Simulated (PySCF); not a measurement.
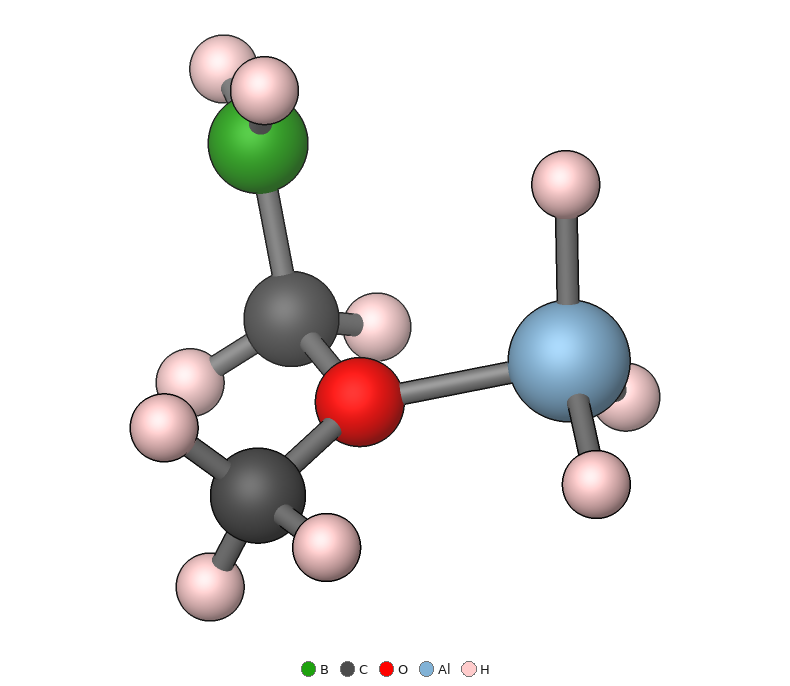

Every bond is drawn as one stick, whatever its order.

Geometry: an image of a reaction path computed with GFN2-xTB, not a minimum.

Q: What is the molecular formula?

A: C₂H₁₀AlBO, 15 atoms: 2 carbon, 10 hydrogen, 1 aluminium, 1 boron and 1 oxygen.

Q: Name some functional groups or characteristic bonds that it holds.

A: Among them: B–H bond.

The PBE0/pcSseg-1 NMR shielding run behind this (15 atoms in its input) took 19 s of wall time on one thread of Arm Neoverse N1, with a peak memory of 0.71 GiB. The host was shared, so the time is rough.
